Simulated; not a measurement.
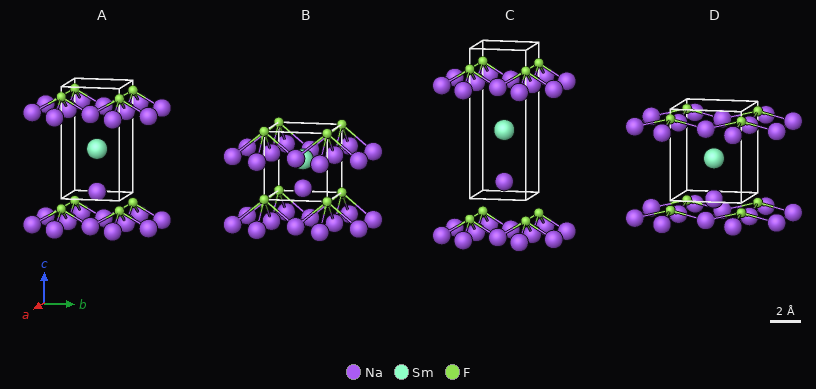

4 geometries from one relaxation of crystalline Na₃SmF (a generated structure, set up in P4mm) (coarse preliminary run), in shuffled order. A ball-and-stick model of the cell of the calculation, seen slightly off an axis.

All numbers below come from DFT PBE, scalar-relativistic, plane waves, PAW; 4f electrons in the core of a trivalent norm-conserving potential. Settings: plane-wave cutoff 690 eV; k-point mesh 4 × 4 × 4; occupations gaussian; smearing width 0.1 eV; no spin polarisation; cell and atoms relaxed; force threshold 0.04 eV/Å; at most 70 steps.

**Order the frames from highest to lowest energy.**

B, D, A, C. They are steps 0, 7, 16, 31, at +3091 meV per atom, +614 meV per atom, +433 meV per atom relative to the last. The F atom moves most relative to the cell: 1.41 Å along −c. Largest moves by element: F 1.41 Å, Na 1.34 Å, Sm 1.04 Å. Cell: a = b 4.350 → 3.865 Å (−11.2 %), c 4.630 → 10.189 Å (+120.1 %). Volume +73.7 %. Near-neighbour distances that change, for instance: Na–Sm 2.661 → 6.682 Å, Na–Na 3.183 → 6.945 Å, Na–Sm 1.969 → 3.507 Å, Na–Sm 2.204 → 3.707 Å. The space group stays P4mm (No. 99). Over 27 accepted moves (31 points after the start) the energy falls by 3091 meV per atom. Largest force component: 8.3 eV/Å at the start, 0.034 eV/Å at the end. The pressure goes from 39.08 to −0.02 GPa. The line search rejected the trial step at point 15 of the run. The SCF was repeated 3 times at an unchanged geometry on a basis and grid sized afresh for the cell, which shifted the energy by 185 meV per atom at most.

Cost: the PBE cell relaxation behind this (5 atoms in its input) took 4.7 min of wall time on one thread of Arm Neoverse V2, with a peak memory of 0.45 GiB. Launch command: `dft run input.yaml --threads 1 --pin off --max-ram 2560MiB --backend cpu --events-out ev --progress --plain --runs-dir out`. The host was shared, and the program was a development build.
